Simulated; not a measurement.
```xyz
10

N    -1.5258   -0.5040   -0.9446
Si   -0.2631   -0.5899    0.2364
Cl    1.5077   -1.6656   -0.3694
B     0.5365    1.2331    0.7018
O     1.8787    1.3984    0.6076
H    -1.4113    0.0910   -1.7661
H    -2.0474   -1.3493   -1.1820
H    -0.8088   -1.4244    1.3536
H    -0.0988    2.1911    1.0688
H     2.3153    0.5683    0.2965
```

All numbers below come from RKS PBE/6-31G* in the program.

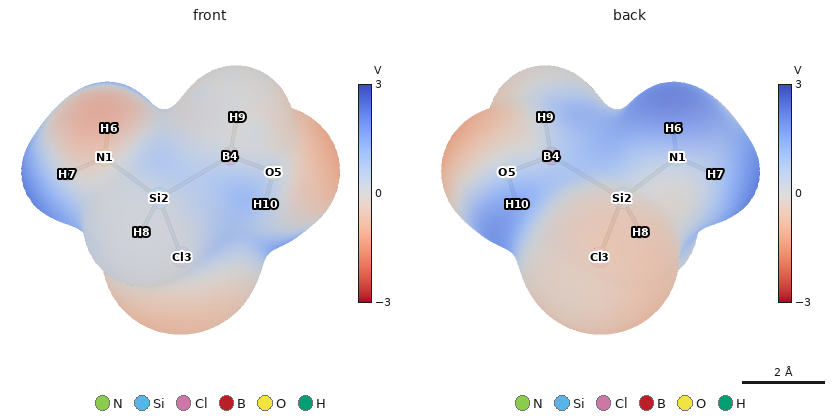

BClH$_{5}$NOSi. The molecular electrostatic potential painted on the density surface at 0.002 e/bohr³, seen from the front and from behind; the colour scale runs from red (negative) to blue (positive).

**Where is the surface potential most negative and most positive?**

The most negative region (about −1.1 V) lies over O5, the most positive (about +2.1 V) over H6 and H7. O5 is a likely acceptor of a hydrogen bond.

Time and hardware: the PBE/6-31G* relaxation behind this (10 atoms in its input) took 48 s of wall time on 2 threads of Arm Neoverse V1, with a peak memory of 0.18 GiB. The host was shared, and the program was a development build.
